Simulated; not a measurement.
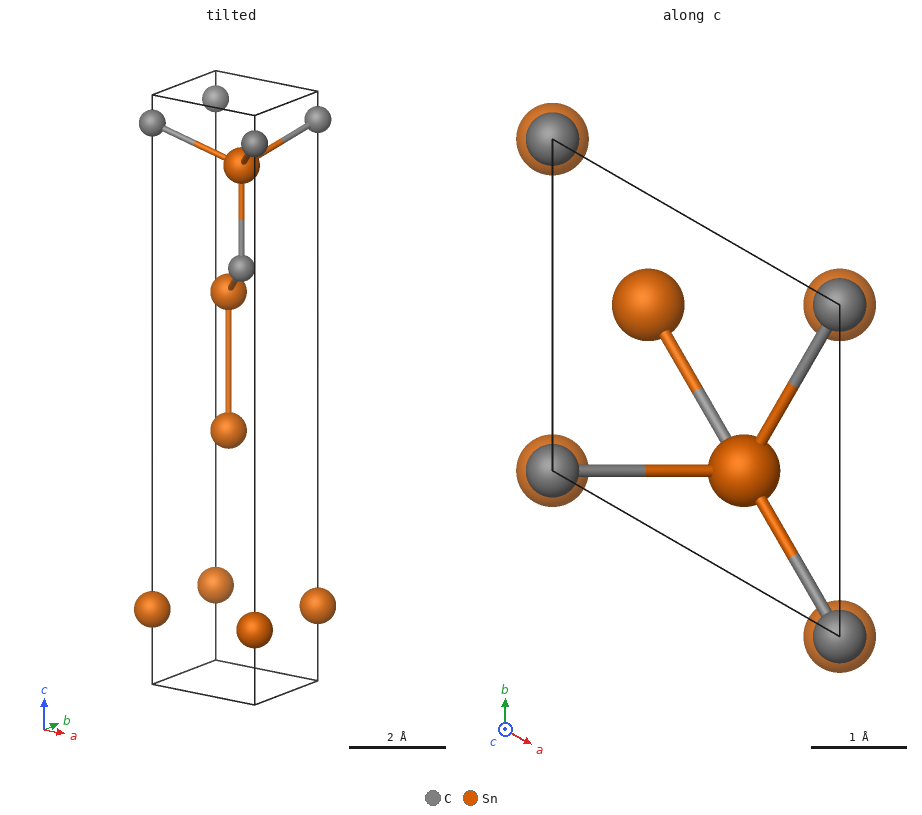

The figure gives a ball-and-stick picture of the atoms, viewed slightly off an axis and along the c axis. The frame is the conventional unit cell; atoms at its boundary are shown with their periodic copies.

Sn2C, space group P3m1 (No. 156), a = 3.491 Å, b = 3.491 Å, c = 12.466 Å, α = 90.00°, β = 90.00°, γ = 120.00°. Its origin is a structure type filled with these elements by a generator (whether the compound takes this form wasn't checked). Earlier steps of the study, as a rule a relaxation of our own, may have changed the cell and positions, so they can lie some per cent off the listed ones. The program was used for an electronic-structure calculation on it.

This one geometry was computed with an electronic-structure code (DFT, plane waves, PAW) at three levels of theory: r2SCAN, PBE with spin-orbit coupling and PBE. It was relaxed beforehand with r2SCAN.

Question: Which level gives the highest pressure at this volume, and what does that say about its equilibrium volume?

Answer: Highest: PBE with spin-orbit coupling (1.8 GPa) and PBE (1.9 GPa), which points to the largest equilibrium volume. Lowest, with the smallest volume: r2SCAN (0.0 GPa). Levels within 0.5 GPa of each other can't be told apart.

Question: How does the band gap change with the level of theory?

Answer: All levels give a metal.

Question: Collect the results in a table.

Answer:
| level | cutoff (eV) | k-mesh of the run's cell | gap (eV) | pressure (GPa) |
| --- | --- | --- | --- | --- |
| r2SCAN | 500 | 12×12×2 | metal | 0.0 |
| PBE with spin-orbit coupling | 420 | 12×12×2 | metal | 1.8 |
| PBE | 420 | 12×12×2 | metal | 1.9 |

Gaps are taken on the k-mesh, the band path or extra points of each run.

Cost: 3 timed runs behind this (inputs of 6 atoms) took 18 to 70 s of wall time each, on 4 threads of Arm Neoverse N1. Of these: PBE band structure, 18 s; r2SCAN single point, 23 s. Launch command: `dft run input.yaml --threads 4 --pin off --max-ram 6451MiB --backend cpu --events-out ev --progress --plain --runs-dir out`. The times give a sense of scale, and aren't a controlled comparison. The hosts were shared, so the times are rough. The program was a development build.
